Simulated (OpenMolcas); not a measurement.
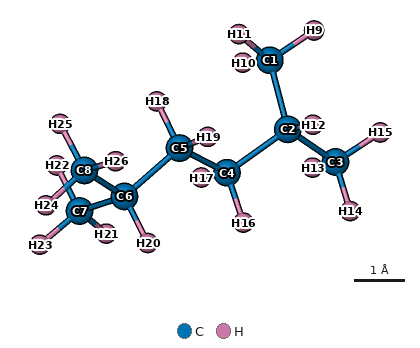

**Figure 1.** The input geometry (ball-and-stick view, seen at a tilt; atoms are numbered from 1 in the order of the input).

Single-point calculation, with input and output: C8H18 (part 1 of 3)

C8H18, computed with CASSCF/ANO-RCC-VDZ, DKH2 (OpenMolcas 26.06).

The geometry comes from this level: PBE0-D4/def2-TZVP.

**Input file**
```
* C8H18 CASSCF
>>> EXPORT MOLCAS_PRINT=2
&GATEWAY
COORD
26
angstrom
C       -2.077400       1.174500       1.124200
C       -0.965100       1.729600       0.245400
C       -1.529200       2.711000      -0.771400
C       -0.181300       0.624900      -0.458500
C        0.548200      -0.328400       0.474500
C        1.500800      -1.296700      -0.222000
C        0.773100      -2.228400      -1.181200
C        2.287900      -2.098000       0.804500
H       -2.641500       1.981800       1.598300
H       -2.780900       0.585100       0.526400
H       -1.692100       0.530600       1.917200
H       -0.263000       2.275200       0.890800
H       -2.237500       2.210100      -1.439500
H       -0.738400       3.143400      -1.390000
H       -2.060500       3.531300      -0.281600
H        0.551700       1.090300      -1.129600
H       -0.872500       0.068200      -1.103200
H       -0.173500      -0.913400       1.057500
H        1.120300       0.260800       1.202500
H        2.214200      -0.698600      -0.805600
H        0.266500      -1.682600      -1.979600
H        0.019100      -2.816500      -0.647100
H        1.468900      -2.929500      -1.649400
H        3.004100      -2.768800       0.322800
H        1.615700      -2.712600       1.412300
H        2.842400      -1.443300       1.482000
BASIS=ANO-RCC-MB
GROUP=NoSym
&SEWARD
&RASSCF
FILEORB=$CurrDir/step1.ScfOrb
SPIN=1
NACTEL=6 0 0
INACTIVE=30
RAS2=6
ORBLISTING=Nothing
>>> COPY $Project.RunFile RUNFIL1
>>> COPY $Project.RasOrb INPORB
&GATEWAY
COORD
26
angstrom
C       -2.077400       1.174500       1.124200
C       -0.965100       1.729600       0.245400
C       -1.529200       2.711000      -0.771400
C       -0.181300       0.624900      -0.458500
C        0.548200      -0.328400       0.474500
C        1.500800      -1.296700      -0.222000
C        0.773100      -2.228400      -1.181200
C        2.287900      -2.098000       0.804500
H       -2.641500       1.981800       1.598300
H       -2.780900       0.585100       0.526400
H       -1.692100       0.530600       1.917200
H       -0.263000       2.275200       0.890800
H       -2.237500       2.210100      -1.439500
H       -0.738400       3.143400      -1.390000
H       -2.060500       3.531300      -0.281600
H        0.551700       1.090300      -1.129600
H       -0.872500       0.068200      -1.103200
H       -0.173500      -0.913400       1.057500
H        1.120300       0.260800       1.202500
H        2.214200      -0.698600      -0.805600
H        0.266500      -1.682600      -1.979600
H        0.019100      -2.816500      -0.647100
H        1.468900      -2.929500      -1.649400
H        3.004100      -2.768800       0.322800
H        1.615700      -2.712600       1.412300
H        2.842400      -1.443300       1.482000
BASIS=ANO-RCC-VDZ
GROUP=NoSym
RICD
&SEWARD
>>> COPY $Project.RunFile RUNFIL2
&EXPBAS
&RASSCF
FILEORB=$Project.ExpOrb
SPIN=1
NACTEL=6 0 0
INACTIVE=30
RAS2=6
ORBLISTING=Nothing
ORBAPPEAR=Compact
```

Machine: 1 thread of Arm Neoverse V2, 24 GiB of memory available, shared host.

Command:
```bash
export MOLCAS_MEM=1860
pymolcas step2.input > step2.log
```

**The program's output**
```
--- Start Module: gateway ---

                                              &GATEWAY

                       available to each process: 1.9 GB of memory, 1 thread

++    Symmetry information:
      ---------------------

                    Character Table for C1

                             E
                    a        1  x, y, xy, Rz, z, xz, Ry, yz, Rx, I
--

++    Basis set information:
      ----------------------

      Basis set label: C.ANO-RCC...2S1P.

      Electronic valence basis set:
      ------------------
      Associated Effective Charge   6.000000 au
      Associated Actual Charge      6.000000 au
      Nuclear Model: Point charge

      Shell  nPrim  nBasis  Cartesian Spherical Contaminant
         s      14       2        X
         p       9       1        X

      Basis set label: H.ANO-RCC...1S.

      Electronic valence basis set:
      ------------------
      Associated Effective Charge   1.000000 au
      Associated Actual Charge      1.000000 au
      Nuclear Model: Point charge

      Shell  nPrim  nBasis  Cartesian Spherical Contaminant
         s       8       1        X
--

++    Molecular structure info:
      -------------------------

                    ************************************************
                    **** Cartesian Coordinates / bohr, angstrom ****
                    ************************************************

     Center  Label                x              y              z                     x              y              z
        1      C1              -3.925717       2.219483       2.124430             -2.077400       1.174500       1.124200
        2      C2              -1.823775       3.268470       0.463739             -0.965100       1.729600       0.245400
        3      C3              -2.889769       5.123048      -1.457735             -1.529200       2.711000      -0.771400
        4      C4              -0.342607       1.180890      -0.866439             -0.181300       0.624900      -0.458500
        5      C5               1.035948      -0.620586       0.896675              0.548200      -0.328400       0.474500
        6      C6               2.836101      -2.450408      -0.419519              1.500800      -1.296700      -0.222000
        7      C7               1.460947      -4.211066      -2.232144              0.773100      -2.228400      -1.181200
        8      C8               4.323504      -3.964645       1.520285              2.287900      -2.098000       0.804500
        9      H9              -4.991712       3.745059       3.020349             -2.641500       1.981800       1.598300
       10      H10             -5.255139       1.105679       0.994752             -2.780900       0.585100       0.526400
       11      H11             -3.197606       1.002689       3.622983             -1.692100       0.530600       1.917200
       12      H12             -0.496998       4.299505       1.683368             -0.263000       2.275200       0.890800
       13      H13             -4.228262       4.176484      -2.720261             -2.237500       2.210100      -1.439500
       14      H14             -1.395374       5.940165      -2.626719             -0.738400       3.143400      -1.390000
       15      H15             -3.893781       6.673190      -0.532147             -2.060500       3.531300      -0.281600
       16      H16              1.042562       2.060368      -2.134635              0.551700       1.090300      -1.129600
       17      H17             -1.648786       0.128879      -2.084746             -0.872500       0.068200      -1.103200
       18      H18             -0.327867      -1.726076       1.998385             -0.173500      -0.913400       1.057500
       19      H19              2.117060       0.492841       2.272396              1.120300       0.260800       1.202500
       20      H20              4.184232      -1.320163      -1.522363              2.214200      -0.698600      -0.805600
       21      H21              0.503612      -3.179653      -3.740902              0.266500      -1.682600      -1.979600
       22      H22              0.036094      -5.322414      -1.222842              0.019100      -2.816500      -0.647100
       23      H23              2.775819      -5.535953      -3.116914              1.468900      -2.929500      -1.649400
       24      H24              5.676926      -5.232274       0.610004              3.004100      -2.768800       0.322800
       25      H25              3.053231      -5.126071       2.668860              1.615700      -2.712600       1.412300
       26      H26              5.371358      -2.727442       2.800574              2.842400      -1.443300       1.482000

                    *************************************************
                    **** InterNuclear Distances / bohr, angstrom ****
                    *************************************************

     Atom centers         bohr        angstrom
   11 H11       1 C1      2.063104        1.091747
   21 H21       7 C7      2.063165        1.091780
    9 H9        1 C1      2.065526        1.093029
   23 H23       7 C7      2.065679        1.093110
   24 H24       8 C8      2.065731        1.093138
   14 H14       3 C3      2.065774        1.093161
   15 H15       3 C3      2.065840        1.093195
   26 H26       8 C8      2.065868        1.093210
   13 H13       3 C3      2.069183        1.094965
   25 H25       8 C8      2.069234        1.094992
   22 H22       7 C7      2.069781        1.095281
   10 H10       1 C1      2.069806        1.095294
   18 H18       5 C5      2.072647        1.096798
   17 H17       4 C4      2.072945        1.096955
   16 H16       4 C4      2.073764        1.097388
   19 H19       5 C5      2.073917        1.097469
   12 H12       2 C2      2.076262        1.098711
   20 H20       6 C6      2.076337        1.098750
    5 C5        4 C4      2.873030        1.520342
    3 C3        2 C2      2.875389        1.521590
    8 C8        6 C6      2.875434        1.521614
    2 C2        1 C1      2.876879        1.522379
    7 C7        6 C6      2.876904        1.522392
    4 C4        2 C2      2.884643        1.526487
    6 C6        5 C5
   19 H19      18 H18     3.313056        1.753194
   17 H17      16 H16     3.313079        1.753206
   11 H11       9 H9      3.332053        1.763247
   23 H23      21 H21     3.332331        1.763394
   15 H15      13 H13     3.336654        1.765681
   25 H25      24 H24     3.336757        1.765736
   10 H10       9 H9      3.337479        1.766118
   23 H23      22 H22     3.337544        1.766152
   14 H14      13 H13     3.338336        1.766571
   26 H26      25 H25
   22 H22      21 H21     3.339255        1.767058
   11 H11      10 H10     3.339409        1.767139
   26 H26      24 H24     3.341580        1.768288
   15 H15      14 H14     3.341646        1.768323
   12 H12       4 C4      4.031267        2.133255
   20 H20       5 C5      4.031482        2.133368
   12 H12       3 C3      4.033622        2.134501
   20 H20       8 C8      4.033658        2.134520
   12 H12       1 C1      4.034494        2.134962
   20 H20       7 C7      4.034524        2.134978
   19 H19       4 C4      4.046685        2.141414
   16 H16       5 C5      4.046776        2.141462
   18 H18       6 C6      4.047421        2.141803
   17 H17       2 C2      4.047521        2.141856
   19 H19       6 C6      4.052917        2.144711
   16 H16       2 C2      4.053016        2.144764
   18 H18       4 C4      4.081408        2.159788
   17 H17       5 C5      4.081466        2.159819
   22 H22       6 C6      4.090695        2.164703
   10 H10       2 C2      4.090710        2.164710
   13 H13       2 C2      4.091931        2.165357
   25 H25       6 C6      4.091993        2.165389
    9 H9        2 C2      4.098685        2.168931
   23 H23       6 C6      4.098800        2.168992
   15 H15       2 C2      4.107168        2.173420
   24 H24       6 C6      4.107187        2.173430
   14 H14       2 C2      4.107604        2.173650
   26 H26       6 C6      4.107709        2.173706
   11 H11       2 C2      4.123348        2.181982
   21 H21       6 C6      4.123577        2.182103
   18 H18      11 H11     4.280289        2.265031
   21 H21      17 H17     4.280427        2.265105
   16 H16      14 H14     4.608525        2.438726
   26 H26      19 H19     4.608649        2.438792
   19 H19      12 H12     4.655206        2.463429
   20 H20      16 H16     4.655422        2.463543
   18 H18      17 H17     4.675216        2.474018
   12 H12      11 H11     4.682348        2.477792
   21 H21      20 H20     4.682582        2.477916
   20 H20      19 H19     4.686190        2.479825
   16 H16      12 H12     4.686269        2.479867
   14 H14      12 H12     4.698478        2.486328
   26 H26      20 H20     4.698669        2.486429
   24 H24      20 H20     4.698908        2.486555
   15 H15      12 H12     4.699045        2.486627
   12 H12       9 H9      4.722010        2.498780
   23 H23      20 H20     4.722193        2.498877
    3 C3        1 C1      4.726064        2.500925
    8 C8        7 C7
    4 C4        3 C3      4.730568        2.503309
    8 C8        5 C5      4.730713        2.503386
   24 H24      23 H23     4.732712        2.504443
   15 H15       9 H9      4.732825        2.504503
    7 C7        5 C5      4.781389        2.530202
    4 C4        1 C1      4.781491        2.530256
   19 H19      16 H16     4.799334        2.539698
   17 H17      13 H13     4.841557        2.562042
   25 H25      18 H18     4.841624        2.562077
   22 H22      18 H18     4.841737        2.562137
   17 H17      10 H10     4.841821        2.562181
    5 C5        2 C2      4.846670        2.564747
    6 C6        4 C4
   13 H13      10 H10     4.928046        2.607810
   25 H25      22 H22     4.928185        2.607883
   16 H16       3 C3      5.030052        2.661789
   19 H19       8 C8      5.030233        2.661885
   23 H23       8 C8      5.134973        2.717311
    9 H9        3 C3      5.135197        2.717429
   16 H16       6 C6      5.148350        2.724389
   19 H19       2 C2
   14 H14       4 C4      5.182432        2.742425
   26 H26       5 C5      5.182610        2.742519
   17 H17       3 C3      5.184101        2.743308
   18 H18       8 C8      5.184114        2.743315
   15 H15       1 C1      5.185935        2.744279
   24 H24       7 C7      5.186053        2.744341
   12 H12       5 C5      5.213070        2.758638
   20 H20       4 C4      5.213230        2.758723
   17 H17       1 C1      5.222279        2.763511
   18 H18       7 C7      5.222300        2.763522
   13 H13       1 C1      5.233776        2.769595
   25 H25       7 C7
   13 H13       4 C4      5.244859        2.775460
   25 H25       5 C5      5.244947        2.775506
   22 H22       5 C5      5.253498        2.780031
   10 H10       4 C4      5.253823        2.780204
   10 H10       3 C3      5.267724        2.787560
   22 H22       8 C8      5.267843        2.787622
   11 H11       5 C5      5.290629        2.799680
   21 H21       4 C4      5.290837        2.799790
   11 H11       4 C4      5.323315        2.816977
   21 H21       5 C5      5.323469        2.817059
   17 H17       7 C7      5.341094        2.826385
   18 H18       1 C1      5.341147        2.826413
   18 H18       2 C2      5.434921        2.876037
   17 H17       6 C6      5.435063        2.876112
   21 H21      16 H16     5.507122        2.914243
   19 H19      11 H11     5.507241        2.914306
--

            Nuclear Potential Energy            401.88900632 au

--- Stop Module: gateway /rc=_RC_ALL_IS_WELL_ ---

--- Start Module: seward ---

                                              &SEWARD

                       available to each process: 1.9 GB of memory, 1 thread

               SEWARD will generate:
                  Multipole Moment integrals up to order  2
                  Kinetic Energy integrals
                  Nuclear Attraction integrals (point charge)
                  One-Electron Hamiltonian integrals
                  Velocity integrals
                  Relativistic Douglas-Kroll-Hess integrals:
                    - Parametrization         : EXP
                    - DKH order of Hamiltonian: 2
                    - DKH order of Properties : 0
                         - multipole moment operators
                         - electric potential operators
                         - contact operators
                  Orbital angular momentum around (  0.0650   0.0525   0.0028 )
                  Velocity quadrupole around (  0.0650   0.0525   0.0028 )
                  Atomic mean-field integrals
                  Two-Electron Repulsion integrals

                   Integrals are discarded if absolute value <: 1.00E-14
                   Integral cutoff threshold is set to       <: 1.00E-16

            Nuclear Potential Energy            401.88900632 au

      Basis set specifications :
      Symmetry species         a
      Basis functions           58

--- Stop Module: seward /rc=_RC_ALL_IS_WELL_ ---
--- Module seward spent 14 seconds ---

--- Start Module: rasscf ---

                                              &RASSCF

                       available to each process: 1.9 GB of memory, 1 thread

      Header of the ONEINT file:
      --------------------------

      OrdInt status: non-squared

      Cartesian coordinates in angstrom:
      -----------------------------------------------------
      No.  Label        X            Y            Z
      -----------------------------------------------------
       1   C1        -2.07740000   1.17450000   1.12420000
       2   C2        -0.96510000   1.72960000   0.24540000
       3   C3        -1.52920000   2.71100000  -0.77140000
       4   C4        -0.18130000   0.62490000  -0.45850000
       5   C5         0.54820000  -0.32840000   0.47450000
       6   C6         1.50080000  -1.29670000  -0.22200000
       7   C7         0.77310000  -2.22840000  -1.18120000
       8   C8         2.28790000  -2.09800000   0.80450000
       9   H9        -2.64150000   1.98180000   1.59830000
      10   H10       -2.78090000   0.58510000   0.52640000
      11   H11       -1.69210000   0.53060000   1.91720000
      12   H12       -0.26300000   2.27520000   0.89080000
      13   H13       -2.23750000   2.21010000  -1.43950000
      14   H14       -0.73840000   3.14340000  -1.39000000
      15   H15       -2.06050000   3.53130000  -0.28160000
      16   H16        0.55170000   1.09030000  -1.12960000
      17   H17       -0.87250000   0.06820000  -1.10320000
      18   H18       -0.17350000  -0.91340000   1.05750000
      19   H19        1.12030000   0.26080000   1.20250000
      20   H20        2.21420000  -0.69860000  -0.80560000
      21   H21        0.26650000  -1.68260000  -1.97960000
      22   H22        0.01910000  -2.81650000  -0.64710000
      23   H23        1.46890000  -2.92950000  -1.64940000
      24   H24        3.00410000  -2.76880000   0.32280000
      25   H25        1.61570000  -2.71260000   1.41230000
      26   H26        2.84240000  -1.44330000   1.48200000
      -----------------------------------------------------
      Nuclear repulsion energy =  401.88900632

++    Wave function specifications:
      -----------------------------

      Number of closed shell electrons          60
      Number of electrons in active shells       6
      Max number of holes in RAS1 space          0
      Max nr of electrons in RAS3 space          0
      Number of inactive orbitals               30
      Number of active orbitals                  6
      Number of secondary orbitals              22
      Spin quantum number                      0.0
      State symmetry                             1
--

++    Orbital specifications:
      -----------------------

      Symmetry species                           1
                                                 a
      Frozen orbitals                            0
      Inactive orbitals                         30
      Active orbitals                            6
      RAS1 orbitals                              0
      RAS2 orbitals                              6
      RAS3 orbitals                              0
      Secondary orbitals                        22
      Deleted orbitals                           0
      Number of basis functions                 58
--

++    CI expansion specifications:
      ----------------------------

      Number of CSFs                           175
      Number of spin combinations              210
      Number of determinants                   400
      Number of root(s) required                 1
      Root chosen for geometry opt.              1
      CI root used                               1
```

The OpenMolcas run behind this (26 atoms in its input) took 25 s of wall time on one thread of Arm Neoverse V2. The machine was shared, so the time is rough.
